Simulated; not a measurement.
## 1T-FeI2 under 1T-NiTe2, AA: dipole of the cell against applied field, fitted and tested on a withheld row

System: 1T-FeI2 under 1T-NiTe2, AA, 2 I, 1 Fe, 2 Te and 1 Ni in the cell. Cell as run: a = 3.889, b = 3.889, c = 26.830 Å, angles 90.0, 90.0, 120.0°, 6 atoms. From the study “Stack of 1T-FeI2 under 1T-NiTe2, unshifted in a perpendicular field”.

Method: plane-wave DFT, PBE-D3(BJ), built-in PAW; response to a field along the normal, atoms held. The program's warnings: dispersion switch in reach and xc potential rough in thin density. There is no gap over 0.03 eV, with or without the field. For an open d or f shell that can be the fault of a semilocal functional without a Hubbard term. Spin-orbit coupling is left out, which matters for the bands of elements this heavy.

The table, with one value held back:

| applied field (V/Å) | dipole of the cell (e·Å) |
| --- | --- |
| -0.05 | ? |
| 0 | 0.0268 |
| 0.05 | 0.0679 |
| 0.1 | 0.1091 |
| 0.2 | 0.1912 |
| 0.3 | 0.2733 |

**Question.** Choose a law, fit it, and give the withheld dipole of the cell (applied field = -0.05 V/Å).

**Law.** In a weak field the induced dipole is proportional to the field, so the points should lie on a straight line whose intercept is the permanent dipole. In symbols, p = c0 + c1 F, with dipole of the cell in e·Å.

**Fit.** Least squares on 5 rows: the means are 0.13 for F and 0.13366 for the value; the sums about the means are Sxx = 0.058 and Sxy = 0.047656. So c1 = Sxy/Sxx = 0.821655 and c0 = 0.13366 − c1 × 0.13 = 0.026845.

| applied field (V/Å) | computed | fit | computed − fit |
| --- | --- | --- | --- |
| 0 | 0.0268 | 0.02685 | -0.00004 |
| 0.05 | 0.0679 | 0.06793 | -0.00003 |
| 0.1 | 0.1091 | 0.10901 | 0.00009 |
| 0.2 | 0.1912 | 0.19118 | 0.00002 |
| 0.3 | 0.2733 | 0.27334 | -0.00004 |

The slope, 0.822 e Å²/V, is the response of the cell; times 14.40 eV Å it is a polarisability volume α of 11.8 Å³. Over the cell's area of 13.09 Å², 4πα/A = 11.4 Å, which in a slab model is d (1 − 1/ε).

**Prediction.** At applied field = -0.05 V/Å the law predicts -0.01424 e·Å. The computed value is -0.0143 e·Å, within one unit of its last digit of the prediction. The row lies beyond the fitted rows, so this is an extrapolation. The miss is of the size of the rounding of the printed values.

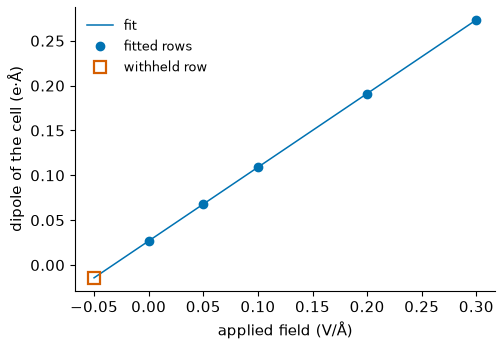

The rows, the fitted law and the withheld row.

Wall times in the study that this comes from, which may hold more runs than are used here (PBE-D3(BJ), spin-polarised, FeNiTe2I2, 6 atoms, k-mesh 12×12×1, cutoff 420 eV), all on 4 threads of Arm Neoverse V1, shared host:

| run | runs | wall time |
| --- | --- | --- |
| SCF, bands and DOS | 2 | 1.7 min each |
| SCF and bands | 4 | 92 s each |

[Hosts, paths, dates, database ids (printed as entryN), source tags and the programs' standing remarks are cut or masked in the printed files.]

[Maps of the electrostatic potential energy from the program leave out the sawtooth potential of an applied field or a dipole correction, so their vacuum need not be flat; planar profiles and work functions include it.]
